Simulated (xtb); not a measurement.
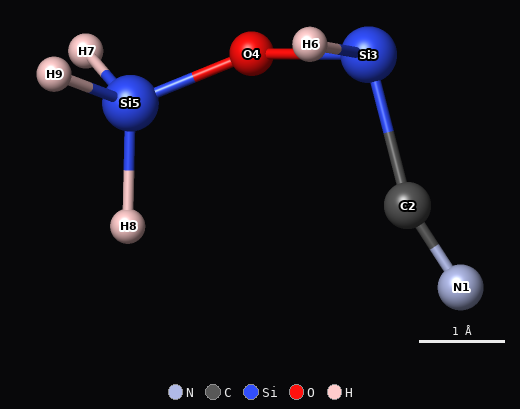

**Figure 1.** The structure (ball-and-stick view, seen at a tilt; atoms are numbered from 1 in the order of the input). Bond lengths as drawn: C–N 1.16 Å, C–Si 1.86 Å, H–Si 1.47 to 1.50 Å and O–Si 1.57 to 1.74 Å.

# CH4NOSi2 (charge −1): frequency calculation (part 1 of 2)

- system: CH4NOSi2, charge −1, SMILES N#C[SiH-]O[SiH3]
- method: GFN2-xTB (xtb 6.7.1 later snapshot)

The geometry was optimised with GFN2-xTB.

Input (input.xyz):
```
9

N      2.577890    -1.977913     0.556478
C      2.029874    -0.991149     0.278118
Si     1.548519     0.541800    -0.653596
O     -0.170220     0.381565    -0.880043
Si    -1.525767     0.178520    -0.116863
H      1.540345     1.495019     0.505988
H     -2.573166     0.203546    -1.157744
H     -1.610315    -1.093208     0.620817
H     -1.817150     1.261840     0.846855
```

File input.inp:
```
$symmetry
   desy=0.0001
$end
```

Run on 1 thread of Arm Neoverse V1, 24 GiB of memory available, shared host.

Launch command:
```bash
xtb input.xyz --gfn2 --input input.inp --chrg -1 --hess -P 1 > input.out
```

Log:
```
* xtb version 6.7.1
   ID    Z sym.   atoms
    1    7 N      1
    2    6 C      2
    3   14 Si     3, 5
    4    8 O      4
    5    1 H      6-9

           -------------------------------------------------
          |                Calculation Setup                |
           -------------------------------------------------

          program call               : xtb input.xyz --gfn2 --input input.inp --chrg -1 --hess -P 1
          coordinate file            : input.xyz
          omp threads                :                     1

           -------------------------------------------------
          |                 G F N 2 - x T B                 |
           -------------------------------------------------

      * Hamiltonian:
        H0-scaling (s, p, d)           1.850000    2.230000    2.230000
        zeta-weighting                 0.500000
      * Dispersion:
        s8                             2.700000
        a1                             0.520000
        a2                             5.000000
        s9                             5.000000
      * Repulsion:
        kExp                           1.500000    1.000000
        rExp                           1.000000
      * Coulomb:
        alpha                          2.000000
        third order                    shell-resolved
        anisotropic                    true
        a3                             3.000000
        a5                             4.000000
        cn-shift                       1.200000
        cn-exp                         4.000000
        max-rad                        5.000000

          ...................................................
          :                      SETUP                      :
          :.................................................:
          :  # basis functions                  36          :
          :  # atomic orbitals                  34          :
          :  # shells                           16          :
          :  # electrons                        28          :
          :  max. iterations                   250          :
          :  Hamiltonian                  GFN2-xTB          :
          :  restarted?                      false          :
          :  GBSA solvation                  false          :
          :  PC potential                    false          :
          :  electronic temp.          300.0000000     K    :
          :  accuracy                    1.0000000          :
          :  -> integral cutoff          0.2500000E+02      :
          :  -> integral neglect         0.1000000E-07      :
          :  -> SCF convergence          0.1000000E-05 Eh   :
          :  -> wf. convergence          0.1000000E-03 e    :
          :  Broyden damping             0.4000000          :
          :  net charge                         -1          :
          :  unpaired electrons                  0          :
          ...................................................

 iter      E             dE          RMSdq      gap      omega  full diag
   1    -14.8659543 -0.148660E+02  0.115E+01    2.84       0.0  T
   2    -14.9602076 -0.942533E-01  0.811E+00    1.67       1.0  T
   3    -14.9423972  0.178103E-01  0.526E+00    2.49       1.0  T
   4    -14.9649128 -0.225156E-01  0.263E+00    2.29       1.0  T
   5    -15.0032074 -0.382946E-01  0.985E-01    2.19       1.0  T
   6    -15.0042409 -0.103348E-02  0.543E-01    2.38       1.0  T
   7    -15.0046089 -0.368029E-03  0.263E-01    2.34       1.0  T
   8    -15.0045955  0.134072E-04  0.102E-01    2.34       1.0  T
   9    -15.0046264 -0.309028E-04  0.545E-02    2.34       1.0  T
  10    -15.0046281 -0.171133E-05  0.203E-02    2.34       1.6  T
  11    -15.0046289 -0.781206E-06  0.701E-03    2.34       4.8  T
  12    -15.0046290 -0.727105E-07  0.194E-03    2.34      17.2  T
  13    -15.0046290 -0.630047E-08  0.629E-04    2.34      53.0  T
  14    -15.0046290 -0.972774E-09  0.259E-04    2.34     128.7  T

   *** convergence criteria satisfied after 14 iterations ***

         #    Occupation            Energy/Eh            Energy/eV
      -------------------------------------------------------------
         1        2.0000           -0.5797183             -15.7749
       ...           ...                  ...                  ...
         8        2.0000           -0.2703701              -7.3571
         9        2.0000           -0.2634504              -7.1688
        10        2.0000           -0.2633614              -7.1664
        11        2.0000           -0.2581130              -7.0236
        12        2.0000           -0.2497337              -6.7956
        13        2.0000           -0.1942042              -5.2846
        14        2.0000           -0.1197310              -3.2580 (HOMO)
        15                         -0.0336276              -0.9151 (LUMO)
        16                         -0.0262433              -0.7141
        17                          0.0022692               0.0617
        18                          0.0094701               0.2577
        19                          0.0134142               0.3650
       ...                                ...                  ...
        34                          1.2039028              32.7599
      -------------------------------------------------------------
                  HL-Gap            0.0861034 Eh            2.3430 eV
             Fermi-level           -0.0766793 Eh           -2.0866 eV

 SCC (total)                   0 d,  0 h,  0 min,  0.007 sec
 SCC setup                      ...        0 min,  0.000 sec (  1.088%)
 Dispersion                     ...        0 min,  0.000 sec (  0.793%)
 classical contributions        ...        0 min,  0.000 sec (  0.101%)
 integral evaluation            ...        0 min,  0.001 sec ( 12.083%)
 iterations                     ...        0 min,  0.004 sec ( 62.984%)
 molecular gradient             ...        0 min,  0.001 sec ( 21.829%)
 printout                       ...        0 min,  0.000 sec (  0.930%)

         :::::::::::::::::::::::::::::::::::::::::::::::::::::
         ::                     SUMMARY                     ::
         :::::::::::::::::::::::::::::::::::::::::::::::::::::
         :: total energy             -14.839911280023 Eh    ::
         :: gradient norm              0.000028390254 Eh/a0 ::
         :: HOMO-LUMO gap              2.342992684550 eV    ::
         ::.................................................::
         :: SCC energy               -15.004623397646 Eh    ::
         :: -> isotropic ES            0.154663984535 Eh    ::
         :: -> anisotropic ES         -0.006820474099 Eh    ::
         :: -> anisotropic XC          0.005753213570 Eh    ::
         :: -> dispersion             -0.008423515361 Eh    ::
         :: repulsion energy           0.164712117623 Eh    ::
         :: add. restraining           0.000000000000 Eh    ::
         :: total charge              -1.000000000000 e     ::
         :::::::::::::::::::::::::::::::::::::::::::::::::::::

           -------------------------------------------------
          |                Numerical Hessian                |
           -------------------------------------------------
step length          :   0.00500
SCC accuracy         :   0.30000
Hessian scale factor :   1.00000
frozen atoms in %    :   0.00000    0
RMS gradient         :   0.00003
estimated CPU  time      0.00 min

writing file <hessian>, containing the non-mass-weighted Hessian matrix in atomic units (Eₕ/Bohr²).

 projected vibrational frequencies (cm⁻¹)
eigval :       -0.00    -0.00    -0.00     0.00     0.00     0.00
eigval :       37.09    56.53   111.29   140.87   256.66   321.74
eigval :      451.21   609.59   625.06   641.08   656.78   718.57
eigval :      815.53   840.47   865.86  1097.28  1853.92  2078.83
eigval :     2105.32  2160.46  2206.25
           -------------------------------------------------
          |                Property Printout                |
           -------------------------------------------------

    * Orbital Energies and Occupations

         #    Occupation            Energy/Eh            Energy/eV
      -------------------------------------------------------------
         1        2.0000           -0.5797172             -15.7749
         2        2.0000           -0.5045091             -13.7284
         3        2.0000           -0.4297113             -11.6930
         4        2.0000           -0.4047379             -11.0135
         5        2.0000           -0.3102696              -8.4429
         6        2.0000           -0.3051402              -8.3033
         7        2.0000           -0.3016148              -8.2074
         8        2.0000           -0.2703695              -7.3571
         9        2.0000           -0.2634500              -7.1688
        10        2.0000           -0.2633610              -7.1664
        11        2.0000           -0.2581127              -7.0236
        12        2.0000           -0.2497337              -6.7956
        13        2.0000           -0.1942040              -5.2846
        14        2.0000           -0.1197308              -3.2580 (HOMO)
        15                         -0.0336270              -0.9150 (LUMO)
        16                         -0.0262430              -0.7141
        17                          0.0022712               0.0618
        18                          0.0094724               0.2578
        19                          0.0134164               0.3651
        20                          0.0451258               1.2279
        21                          0.0784591               2.1350
        22                          0.1318424               3.5876
        23                          0.1429567               3.8901
        24                          0.1876110               5.1052
        25                          0.2395165               6.5176
       ...                                ...                  ...
        34                          1.2039033              32.7599
      -------------------------------------------------------------
                  HL-Gap            0.0861038 Eh            2.3430 eV
             Fermi-level           -0.0766789 Eh           -2.0865 eV

     #   Z          covCN         q      C6AA      α(0)
     1   7          0.912    -0.401    30.375     7.970
     2   6          1.790    -0.041    32.307     9.187
     3  14          2.628     0.225   187.841    30.092
     4   8          1.534    -0.512    23.254     6.505
     5  14          3.592     0.500    98.219    19.042
     6   1          0.906    -0.214    11.931     5.404
     7   1          0.914    -0.202    10.988     5.185
     8   1          0.916    -0.173     9.006     4.694
     9   1          0.914    -0.182     9.524     4.827

 Mol. C6AA /au·bohr⁶  :       2684.823734
 Mol. C8AA /au·bohr⁸  :     101493.467174
 Mol. α(0) /au        :         92.905147

Wiberg/Mayer (AO) data.
largest (>0.10) Wiberg bond orders for each atom
```

The xtb run behind this (9 atoms in its input) took 0.27 s on one thread of Arm Neoverse V1. The machine was shared, so the time is rough.
